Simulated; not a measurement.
Geometry relaxation of Al (part 1 of 2)

Al (2 atoms in the cell), computed with DFT, PBE, PAW with the program's default frozen-core files, scalar-relativistic, no spin polarisation.

The structure was built on a prototype by a generator; it need not be a known phase. It belongs to a series of runs on one base structure; here: cell relaxed at zero pressure. Figures and captions count atoms from 1; the log counts them from 0 in places.

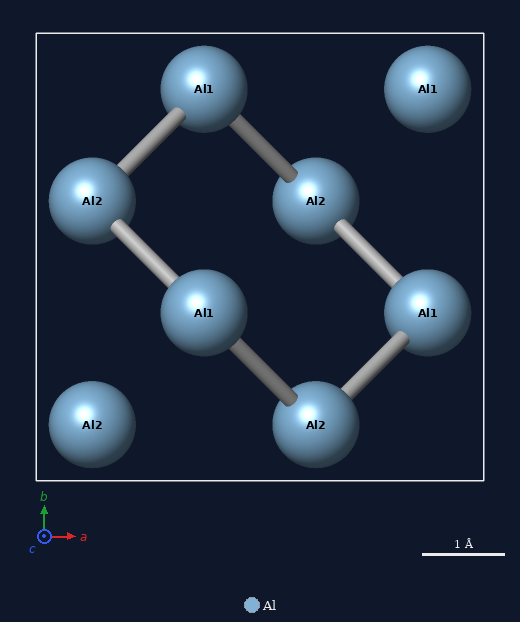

Figure 1. The starting structure (ball-and-stick view of the cell 4 times as large as that of the calculation, set on its symmetry axes, along the c axis; atoms are numbered from 1 in the order of the input).

## Input file
```yaml
crystal:
  lattice:
    - [0.0, 2.7415165562, 2.7415165562]
    - [2.7415165562, 0.0, 2.7415165562]
    - [2.7415165562, 2.7415165562, 0.0]
  atoms:
    - { symbol: Al, position: [-0.125, -0.125, -0.125] }
    - { symbol: Al, position: [0.125, 0.125, 0.125] }
kpoints:
  mp_grid: { grid: [12, 12, 12] }
scf:
  occupations: { method: fermi_dirac, width: 0.05 }
hamiltonian:
  xc: pbe
  pseudopotentials: { kind: paw }
output:
  forces: true
  stress: true
relax:
  f_tol: 0.005
  max_steps: 40
  cell: {}
```

Hardware: 1 thread of Intel Xeon (Granite Rapids), 64 GiB of memory available, shared host.

Launch command:
```bash
dft run input.yaml --threads 1 --pin off --max-ram 2048MiB --backend cpu --events-out ev --progress --plain --runs-dir out
```

## Log
```
Engine: dft, x86_64-unknown-linux-gnu
Pseudopotentials: kind: paw
Pseudopotential: Al, paw, valence charge 3, recommended cutoff 420 eV (normal), Al.paw
Functional definition: PBE
  parameter kappa = 0.804
  parameter beta = 0.06672455060314922
  exchange = pbe_x(kappa = kappa, mu = beta*pi^2/3)
  correlation = pbe_c(beta = beta)
Crystal: 2 atoms, lattice volume = 41.210 Å³
Basis set: ecut = 420 eV, 821 PW (Γ), exchange–correlation on 54×54×54 points (8 copies of the dense FFT grid, shifted against one another)
Bands: 7, of which v1, the nominal top of the filled ones, is band 3 counted from 1 (2 counted from 0)
Symmetry: 48 space group operations
Space group: Fd-3m (ITA 227), of the structure as read, at distance tolerance 3.5e-5 Å
k-points: 72 of 1728
Non-local potential: Al, projectors of the file, l = 0: 2, l = 1: 2, l = 2: 1
PAW form: soft (Blöchl's): semilocal exchange-correlation on the pseudo side does not see the compensation charge
PAW one-centre angular grid: Al, 110 points (default); XC on 64 Gauss nodes
Initial density: superposition of atomic densities (neutral atoms: chi_scale 0, normalization atom), corrected by the library's trained network
Initial wavefunctions: pseudopotential atomic-orbital guess
Functional: x = pbe(κ = 0.804, μ = 0.2195149727645171), c = pbe(β = 0.06672455060314922)
SCF iter   1: F=—  HF=-1072.829818 eV  |F-HF|=—  |Δ(HF+E_count)|=         —  Δρ=1.26e-3  dr2=9.47e-4  ethr=1.77e-3  ⟨swp⟩=5.6  Hψ=4599  notcnv=0
preconditioner: auto → none  [metal: Δε(μ)=0.045 eV  Ē_g=7.893 eV  σ=0.050 eV  W_gap=0.22  n_scr=0 (ndim 8)  ℏωp=14.2 eV  f_vac=0.000  D(μ)=1.43/eV (n_scr^D=14)]
SCF iter   2: F=—  HF=-1072.829947 eV  |F-HF|=—  |Δ(HF+E_count)|=   1.30e-4  Δρ=5.71e-4  dr2=1.70e-4  ethr=1.58e-5  ⟨swp⟩=1.7  Hψ=1137  notcnv=0
SCF iter   3: F=—  HF=-1072.830013 eV  |F-HF|=—  |Δ(HF+E_count)|=   6.57e-5  Δρ=6.42e-5  dr2=1.42e-6  ethr=2.84e-6  ⟨swp⟩=2.0  Hψ=699  notcnv=0
SCF iter   4: F=—  HF=-1072.830028 eV  |F-HF|=—  |Δ(HF+E_count)|=   1.52e-5  Δρ=6.17e-6  dr2=1.03e-8  ethr=2.36e-8  ⟨swp⟩=2.4  Hψ=687  notcnv=0
iter 5 did not close the SCF: its close was put off for the readings that it lacked (scf_convergence_deferred on its scf_iter line)
SCF iter   5: F=-1072.830028 eV  HF=-1072.830028 eV  |F-HF|=2.96e-10  |Δ(HF+E_count)|=   1.30e-8  Δρ=1.43e-6  dr2=5.19e-10  ethr=1.72e-10  ⟨swp⟩=2.4  Hψ=696  notcnv=0
SCF iter   6: F=-1072.830028 eV  HF=-1072.830028 eV  |F-HF|=0.00e0  |Δ(HF+E_count)|=  3.47e-10  Δρ=3.80e-8  dr2=7.65e-13  ethr=8.66e-12  ⟨swp⟩=1.0  Hψ=1404  notcnv=0
SCF 1 converged in 6 iterations: F = -1072.830028 eV  dr2 = 7.65e-13
  greatest PAW one-centre occupation: 0.527 electrons in one spin orbital (limit 2), on the Al atom at site 1 (counted from 0), in its partial waves of l = 0
relax step   1: F+E_penalty+E_count = -1072.83002836 eV  Δ(F+E_penalty+E_count) = +0.000e0 eV  max|allowed force component| = 2.833e-17 eV/Å  Δτ_max = 0.0000 Å  P = +19.779 GPa  Ω = 41.210 Å³  (6 SCF iters, dr2 threshold 1.00e-7 eV, accepted)
Crystal: 2 atoms, lattice volume = 47.536 Å³
Basis set: ecut = 420 eV, 941 PW (Γ), exchange–correlation on 54×54×54 points (8 copies of the dense FFT grid, shifted against one another)
Initial density: handed on by an earlier stage of this run
Initial wavefunctions: those handed on with the density
iter 1 solved again at ethr=8.24e-5 eV; its pass at ethr=3.10e-3 eV (dr2=4.94e-3 eV) is discarded
SCF iter   1: F=—  HF=-1073.348481 eV  |F-HF|=—  |Δ(HF+E_count)|=         —  Δρ=2.95e-3  dr2=4.62e-3  ethr=8.24e-5  ⟨swp⟩=1.0  Hψ=5399  notcnv=0
preconditioner: auto → none  [metal: Δε(μ)=0.004 eV  Ē_g=7.390 eV  σ=0.050 eV  W_gap=0.02  n_scr=8 (ndim 8)  ℏωp=13.2 eV  f_vac=0.000  D(μ)=1.73/eV (n_scr^D=14)]
SCF iter   2: F=—  HF=-1073.345870 eV  |F-HF|=—  |Δ(HF+E_count)|=   2.61e-3  Δρ=1.43e-3  dr2=9.66e-4  ethr=7.70e-5  ⟨swp⟩=2.0  Hψ=639  notcnv=0
SCF iter   3: F=—  HF=-1073.345284 eV  |F-HF|=—  |Δ(HF+E_count)|=   5.86e-4  Δρ=1.08e-4  dr2=4.41e-6  ethr=1.61e-5  ⟨swp⟩=2.6  Hψ=705  notcnv=0
SCF iter   4: F=—  HF=-1073.345312 eV  |F-HF|=—  |Δ(HF+E_count)|=   2.85e-5  Δρ=1.02e-5  dr2=5.07e-8  ethr=3.33e-9  ⟨swp⟩=4.8  Hψ=1458  notcnv=0
SCF iter   5: F=-1073.345313 eV  HF=-1073.345313 eV  |F-HF|=1.45e-10  |Δ(HF+E_count)|=   5.76e-8  Δρ=8.85e-7  dr2=2.72e-10  ethr=8.45e-10  ⟨swp⟩=2.1  Hψ=1644  notcnv=0
SCF 2 converged in 5 iterations: F = -1073.345313 eV  dr2 = 2.72e-10
  greatest PAW one-centre occupation: 0.509 electrons in one spin orbital (limit 2), on the Al atom at site 1 (counted from 0), in its partial waves of l = 0
relax step   2: F+E_penalty+E_count = -1073.34531252 eV  Δ(F+E_penalty+E_count) = -5.153e-1 eV  max|allowed force component| = 9.830e-17 eV/Å  Δτ_max = 0.0000 Å  P = +7.622 GPa  Ω = 47.536 Å³  energy of the carried Pulay correction = -1.792e-3 eV  (5 SCF iters, dr2 threshold 2.00e-7 eV, accepted)
Crystal: 2 atoms, lattice volume = 52.581 Å³
Basis set: ecut = 420 eV, 965 PW (Γ), exchange–correlation on 54×54×54 points (8 copies of the dense FFT grid, shifted against one another)
iter 1 solved again at ethr=3.89e-5 eV; its pass at ethr=3.10e-3 eV (dr2=2.33e-3 eV) is discarded
SCF iter   1: F=—  HF=-1073.489172 eV  |F-HF|=—  |Δ(HF+E_count)|=         —  Δρ=1.82e-3  dr2=2.22e-3  ethr=3.89e-5  ⟨swp⟩=1.0  Hψ=5254  notcnv=0
preconditioner: auto → none  [metal: Δε(μ)=0.019 eV  Ē_g=7.048 eV  σ=0.050 eV  W_gap=0.09  n_scr=8 (ndim 8)  ℏωp=12.5 eV  f_vac=0.000  D(μ)=1.83/eV (n_scr^D=14)]
SCF iter   2: F=—  HF=-1073.488087 eV  |F-HF|=—  |Δ(HF+E_count)|=   1.08e-3  Δρ=8.68e-4  dr2=4.45e-4  ethr=3.71e-5  ⟨swp⟩=1.1  Hψ=518  notcnv=0
SCF iter   3: F=—  HF=-1073.487860 eV  |F-HF|=—  |Δ(HF+E_count)|=   2.27e-4  Δρ=7.24e-5  dr2=2.41e-6  ethr=7.41e-6  ⟨swp⟩=2.5  Hψ=694  notcnv=0
SCF iter   4: F=—  HF=-1073.487875 eV  |F-HF|=—  |Δ(HF+E_count)|=   1.49e-5  Δρ=5.47e-6  dr2=2.79e-8  ethr=3.33e-9  ⟨swp⟩=4.5  Hψ=1408  notcnv=0
SCF iter   5: F=-1073.487875 eV  HF=-1073.487875 eV  |F-HF|=2.48e-10  |Δ(HF+E_count)|=   2.07e-8  Δρ=1.02e-6  dr2=4.28e-10  ethr=4.65e-10  ⟨swp⟩=1.9  Hψ=1609  notcnv=0
SCF 3 converged in 5 iterations: F = -1073.487875 eV  dr2 = 4.28e-10
  greatest PAW one-centre occupation: 0.500 electrons in one spin orbital (limit 2), on the Al atom at site 1 (counted from 0), in its partial waves of l = 0
relax step   3: F+E_penalty+E_count = -1073.48787483 eV  Δ(F+E_penalty+E_count) = -1.426e-1 eV  max|allowed force component| = 7.055e-17 eV/Å  Δτ_max = 0.0000 Å  P = +1.945 GPa  Ω = 52.581 Å³  energy of the carried Pulay correction = -3.050e-3 eV  (5 SCF iters, dr2 threshold 2.00e-7 eV, accepted)
Crystal: 2 atoms, lattice volume = 54.563 Å³
Basis set: ecut = 420 eV, 1067 PW (Γ), exchange–correlation on 54×54×54 points (8 copies of the dense FFT grid, shifted against one another)
iter 1 solved again at ethr=4.98e-6 eV; its pass at ethr=3.10e-3 eV (dr2=2.99e-4 eV) is discarded
SCF iter   1: F=—  HF=-1073.501341 eV  |F-HF|=—  |Δ(HF+E_count)|=         —  Δρ=6.34e-4  dr2=2.94e-4  ethr=4.98e-6  ⟨swp⟩=1.2  Hψ=5020  notcnv=0
preconditioner: auto → none  [metal: Δε(μ)=0.004 eV  Ē_g=6.926 eV  σ=0.050 eV  W_gap=0.02  n_scr=8 (ndim 8)  ℏωp=12.3 eV  f_vac=0.000  D(μ)=1.81/eV (n_scr^D=14)]
SCF iter   2: F=—  HF=-1073.501206 eV  |F-HF|=—  |Δ(HF+E_count)|=   1.35e-4  Δρ=2.98e-4  dr2=5.65e-5  ethr=4.90e-6  ⟨swp⟩=1.0  Hψ=506  notcnv=0
SCF iter   3: F=—  HF=-1073.501184 eV  |F-HF|=—  |Δ(HF+E_count)|=   2.17e-5  Δρ=2.52e-5  dr2=3.15e-7  ethr=9.41e-7  ⟨swp⟩=2.2  Hψ=702  notcnv=0
SCF iter   4: F=-1073.501184 eV  HF=-1073.501184 eV  |F-HF|=2.72e-9  |Δ(HF+E_count)|=   1.53e-7  Δρ=1.85e-6  dr2=2.22e-9  ethr=3.33e-9  ⟨swp⟩=3.9  Hψ=1347  notcnv=0
SCF 4 converged in 4 iterations: F = -1073.501184 eV  dr2 = 2.22e-9
  greatest PAW one-centre occupation: 0.498 electrons in one spin orbital (limit 2), on the Al atom at site 1 (counted from 0), in its partial waves of l = 0
relax step   4: F+E_penalty+E_count = -1073.50118439 eV  Δ(F+E_penalty+E_count) = -1.331e-2 eV  max|allowed force component| = 8.674e-17 eV/Å  Δτ_max = 0.0000 Å  P = +0.328 GPa  Ω = 54.563 Å³  energy of the carried Pulay correction = -3.508e-3 eV  (4 SCF iters, dr2 threshold 2.00e-7 eV, accepted)
Crystal: 2 atoms, lattice volume = 54.995 Å³
iter 1 solved again at ethr=2.39e-7 eV; its pass at ethr=3.10e-3 eV (dr2=1.43e-5 eV) is discarded
SCF iter   1: F=—  HF=-1073.501546 eV  |F-HF|=—  |Δ(HF+E_count)|=         —  Δρ=1.33e-4  dr2=1.33e-5  ethr=2.39e-7  ⟨swp⟩=2.2  Hψ=4769  notcnv=0
preconditioner: auto → none  [metal: Δε(μ)=0.025 eV  Ē_g=6.900 eV  σ=0.050 eV  W_gap=0.12  n_scr=8 (ndim 8)  ℏωp=12.3 eV  f_vac=0.000  D(μ)=1.80/eV (n_scr^D=14)]
SCF iter   2: F=—  HF=-1073.501543 eV  |F-HF|=—  |Δ(HF+E_count)|=   2.56e-6  Δρ=6.26e-5  dr2=2.56e-6  ethr=2.22e-7  ⟨swp⟩=1.0  Hψ=506  notcnv=0
SCF iter   3: F=-1073.501542 eV  HF=-1073.501542 eV  |F-HF|=4.33e-9  |Δ(HF+E_count)|=   1.19e-6  Δρ=4.86e-6  dr2=1.18e-8  ethr=3.33e-9  ⟨swp⟩=2.8  Hψ=1702  notcnv=0
SCF 5 converged in 3 iterations: F = -1073.501542 eV  dr2 = 1.18e-8
  greatest PAW one-centre occupation: 0.497 electrons in one spin orbital (limit 2), on the Al atom at site 1 (counted from 0), in its partial waves of l = 0
relax step   5: F+E_penalty+E_count = -1073.50154179 eV  Δ(F+E_penalty+E_count) = -3.574e-4 eV  max|allowed force component| = 8.211e-17 eV/Å  Δτ_max = 0.0000 Å  P = +0.011 GPa  Ω = 54.995 Å³  energy of the carried Pulay correction = -3.606e-3 eV  (3 SCF iters, dr2 threshold 2.00e-7 eV, accepted)
Basis set: ecut = 420 eV, 1067 PW (Γ), exchange–correlation on 60×60×60 points (8 copies of the dense FFT grid, shifted against one another)
Initial wavefunctions: pseudopotential atomic-orbital guess (no wavefunctions were taken with the density)
iter 1 solved again at ethr=8.35e-8 eV; its pass at ethr=3.10e-3 eV (dr2=5.01e-6 eV) is discarded
SCF iter   1: F=—  HF=-1073.515339 eV  |F-HF|=—  |Δ(HF+E_count)|=         —  Δρ=2.87e-4  dr2=6.03e-6  ethr=8.35e-8  ⟨swp⟩=3.0  Hψ=6139  notcnv=0
preconditioner: auto → none  [metal: Δε(μ)=0.025 eV  Ē_g=6.899 eV  σ=0.050 eV  W_gap=0.12  n_scr=8 (ndim 8)  ℏωp=12.3 eV  f_vac=0.000  D(μ)=1.80/eV (n_scr^D=14)]
SCF iter   2: F=—  HF=-1073.515428 eV  |F-HF|=—  |Δ(HF+E_count)|=   8.99e-5  Δρ=1.47e-4  dr2=1.29e-6  ethr=8.35e-8  ⟨swp⟩=2.0  Hψ=714  notcnv=0
SCF iter   3: F=—  HF=-1073.515467 eV  |F-HF|=—  |Δ(HF+E_count)|=   3.90e-5  Δρ=1.28e-5  dr2=1.15e-8  ethr=2.15e-8  ⟨swp⟩=2.0  Hψ=720  notcnv=0
SCF iter   4: F=—  HF=-1073.515468 eV  |F-HF|=—  |Δ(HF+E_count)|=   3.18e-7  Δρ=5.42e-7  dr2=6.93e-11  ethr=1.92e-10  ⟨swp⟩=2.0  Hψ=729  notcnv=0
SCF iter   5: F=-1073.515468 eV  HF=-1073.515468 eV  |F-HF|=0.00e0  |Δ(HF+E_count)|=  3.90e-10  Δρ=3.01e-8  dr2=9.67e-13  ethr=1.00e-12  ⟨swp⟩=5.7  Hψ=1695  notcnv=0
SCF 6 converged in 5 iterations: F = -1073.515468 eV  dr2 = 9.67e-13
```

Cost: the run behind this (2 atoms in its input) took 4.5 s of wall time on one thread of Intel Xeon 6975P-C (Granite Rapids). The machine was shared, so the time is rough. The program was a development build.
